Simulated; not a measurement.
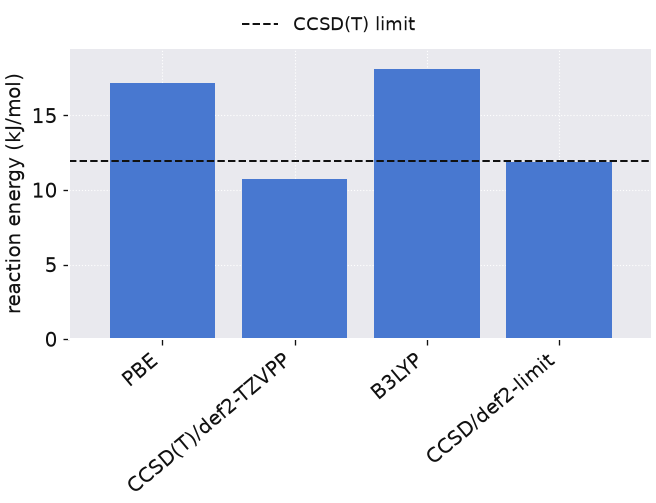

Electronic reaction energy of Si₂NH₅ClF (F[SiH2]N[SiH2]Cl) + CH₄F₂OSi (C[Si](O)(F)F) → CH₈ClNSi₂ (C[SiH2]N[SiH2]Cl) + SiHOF₃ (O[Si](F)(F)F) (SMILES in brackets) at several levels (functionals in def2-TZVPP unless a basis is named), isolated molecules at PBE0-D4 triple-zeta geometries, minima by their frequencies, no zero-point or thermal terms. The line is frozen-core CCSD(T) at the basis limit (MP2 extrapolated from triple and quadruple zeta, plus CCSD(T) less MP2 in a smaller set). The distance of CCSD(T)/def2-TZVPP to the limit includes basis error.

What range do the values span, the line included?

From 10.8 kJ/mol (CCSD(T)/def2-TZVPP) to 18.1 kJ/mol (B3LYP).

Which level comes closest to the line (CCSD(T) limit), and which misses most?

Closest CCSD/def2-limit (11.9 kJ/mol), against 11.9 kJ/mol; farthest B3LYP (18.1 kJ/mol).

Caveats: one conformer of each flexible molecule.
